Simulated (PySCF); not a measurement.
**C₆H₁₀N₂OSi: density, localisation and related maps**

Input

```
{"job": {"kind": "nmr", "xc": "PBE0", "basis": "pcSseg-1"}, "charge": 0, "multiplicity": 1}
C      2.883411    -0.441735    -0.298838
C      1.758742     0.563646    -0.268514
O      1.944727     1.759277    -0.408027
C      0.421615     0.057542    -0.059245
C     -0.100321    -1.211887     0.131485
N     -1.425325    -1.056450     0.279578
C     -2.407769    -2.078024     0.502573
N     -1.793750     0.226265     0.195564
C     -0.699635     0.928760    -0.009084
Si    -0.580193     2.791276    -0.218050
H      2.937512    -0.954699     0.659666
H      3.826889     0.060954    -0.494861
H      2.694905    -1.182259    -1.073357
H      0.360575    -2.179025     0.169670
H     -2.463236    -2.754421    -0.352885
H     -3.368665    -1.585018     0.635408
H     -2.166455    -2.654857     1.397304
H     -1.964322     3.275222    -0.112335
H      0.208371     3.353685     0.874168
H     -0.072226     3.092426    -1.553256
```

Command:

```sh
OMP_NUM_THREADS=1 python probes_run.py task.json out
```

Geometry: GFN2-xTB.

The calculation used PySCF 2.14.0, PBE0/pcSseg-1, SCF density, gas phase, non-relativistic.

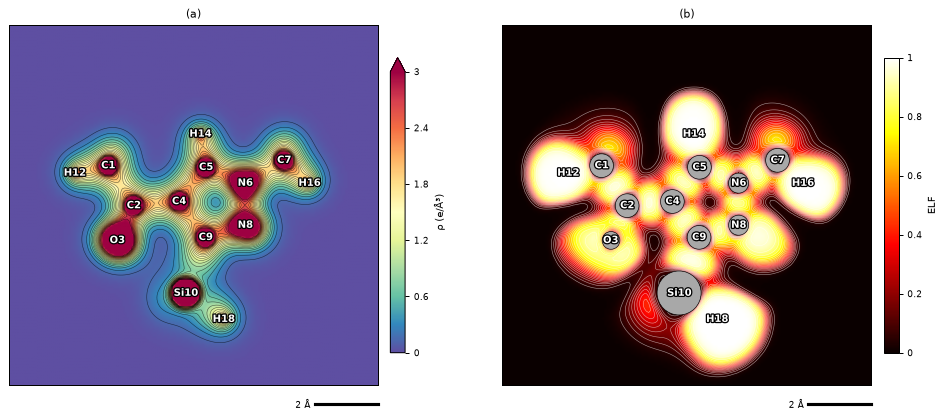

Figure 1. (a) total electron density; (b) ELF on the plane of atoms C5, N6 and N8. Grey discs cover the atomic cores in the ELF map.

**Describe what can be read from this map.**

- The plane passes through C, O, N, Si and H nuclei.
- C–O (1.22 Å): ρ at the midpoint is about 3.2 e/Å³; the ELF peaks at about 0.85 between the atoms (a short, multiple covalent bond).
- C–N (1.32 Å): the density is about 2.6 e/Å³ at the midpoint; the ELF peaks at about 0.90 between the atoms, as expected for a covalent bond.
- N–N (1.34 Å): ρ at the midpoint is about 2.6 e/Å³; the ELF peaks at about 0.90 between the atoms; localised, covalent bonding.
- C–C (1.39 Å): ρ is about 2.1 e/Å³ halfway; the ELF peaks at about 0.95 between the atoms; a covalent bond.
- C–Si (1.88 Å): the density is about 0.93 e/Å³ at the midpoint; the ELF peaks at about 1 between the atoms; localised, covalent bonding.
- The ELF also peaks beside O3 and N8, away from the bonds: lone-pair regions.

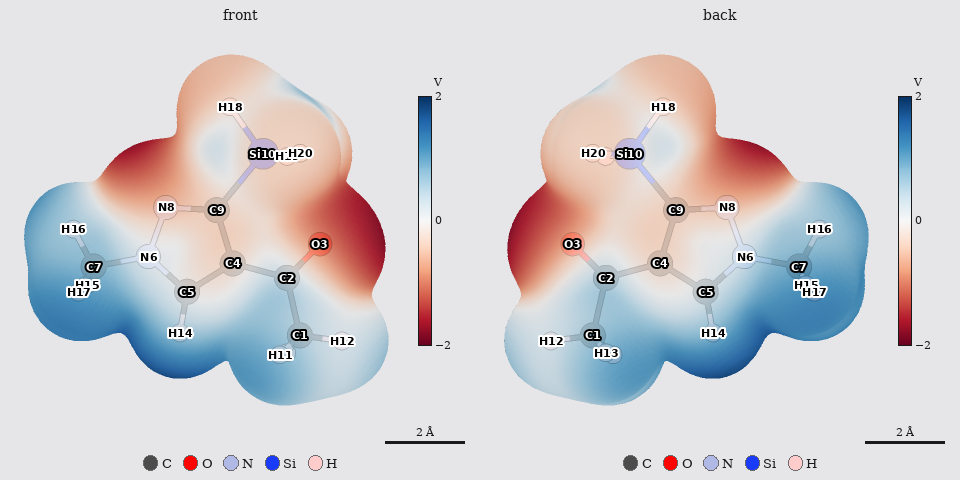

Figure 2. The electrostatic potential painted on the density surface at 0.002 e/bohr³, seen from the front and from behind; the colour scale runs from red (negative) to blue (positive).

**Describe the electrostatic potential map.**

The most negative region (about −1.8 V) lies over O3, the most positive (about +1.8 V) over H14. O3 is a likely acceptor of a hydrogen bond.

**How polar is the molecule by this calculation?**

Its dipole moment is 5.93 D.

The PBE0/pcSseg-1 NMR shielding run behind this (20 atoms in its input) took 3.2 min (wall time) on one thread (processor not recorded).
